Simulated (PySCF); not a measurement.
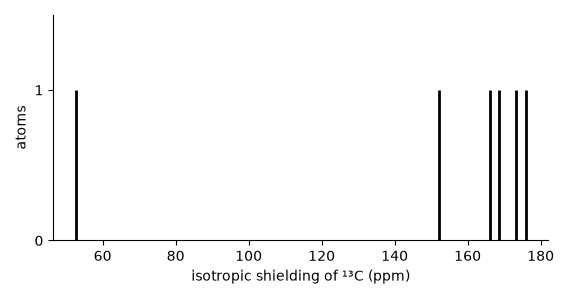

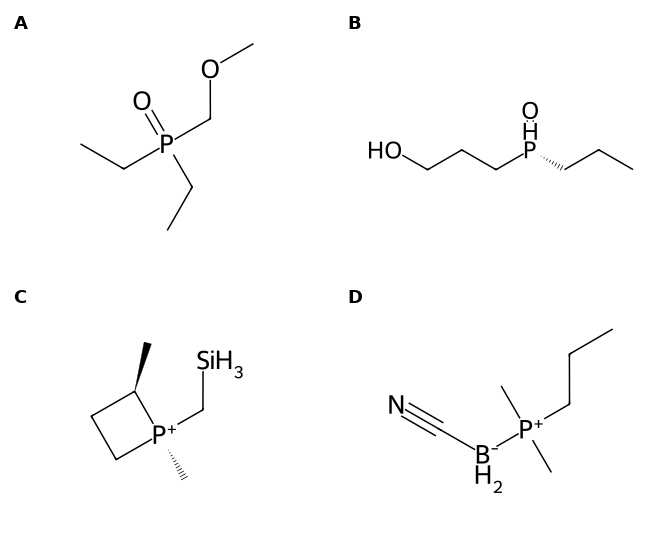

The sticks are computed shieldings of one of the molecules, for one fixed geometry (GFN2-xTB) with near-equal lines merged to their mean. Low shielding means a high chemical shift. Method: GIAO PBE0/pcSseg-1 NMR shielding, non-relativistic, gas phase (PySCF 2.14.0).

Which molecule gives this pattern?

Answer. D, `CCC[P+](C)(C)[BH2-]C#N`. Its 6 C atoms give lines at 52.6, 152.2, 166.1, 168.6, 173.2, 175.9 ppm.

The geometry is semi-empirical. Around B, P, Si such bond lengths and angles can be off by a tenth of an ångström or more and by several degrees, and values that hang on the shape move with them.

Time and hardware: 4 timed runs behind this (PBE0/pcSseg-1 NMR shielding; inputs of 24 atoms) took 2.3 to 3 min of wall time each, on one thread (processor not recorded).
